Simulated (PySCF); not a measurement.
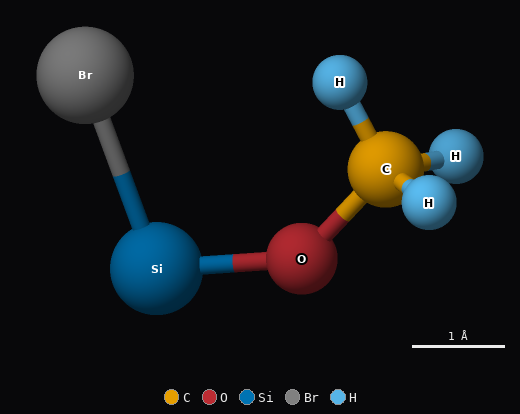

**Figure 1.** The structure as given in the input (ball-and-stick view, seen at a tilt). Bond lengths as drawn: Br–Si 2.30 Å, C–H 1.09 Å, C–O 1.41 Å and O–Si 1.62 Å.

Single-point calculation of CH$_{3}$BrOSi

- system: CH$_{3}$BrOSi, multiplicity 3, SMILES CO[Si]Br
- method: HF/aug-cc-pVDZ, UHF (PySCF 2.14.0)

The geometry is that of the parent species in another charge or spin state. The geometry comes from this level: PBE0-D4/def2-TZVP.

Input (input.py)
```python
from pyscf import gto, scf

mol = gto.Mole()
mol.atom = 'start.xyz'
mol.max_memory = 1860
mol.verbose = 3
mol.basis = 'aug-cc-pvdz'
mol.spin = 2
mol.build()

hf = scf.UHF(mol)
hf.conv_tol = 1e-05
hf.kernel()

etot = hf.e_tot
print('Final energy', etot)
```

File start.xyz
```
7
CH3BrOSi
C     -0.028500     0.839700    -0.188700
O      0.687800    -0.287000    -0.649700
Si     0.777700    -1.873600    -0.330500
Br    -0.753900    -2.160200     1.357700
H      0.683600     1.585500     0.168600
H     -0.594400     1.260500    -1.021500
H     -0.711200     0.567100     0.618500
```

Hardware: 1 thread of Intel Xeon @ 2.50GHz (Skylake/Cascade Lake), 64 GiB of memory available, shared host.

Launch command:
```bash
OMP_NUM_THREADS=1 python input.py
```

Log
```
WARN: HOMO -0.024880153311079 >= LUMO -0.260982266315407

converged SCF energy = -2975.78734657088  <S^2> = 2.0075826  2S+1 = 3.0050508
Final energy -2975.787346570881
```

Key numbers

- outcome: converged
- total energy: −2975.787347 hartree
- basis functions: 136
- ⟨S²⟩: 2.008
- dipole moment: 1.46 D
- wall time: 9.6 s
- peak memory: 0.43 GiB
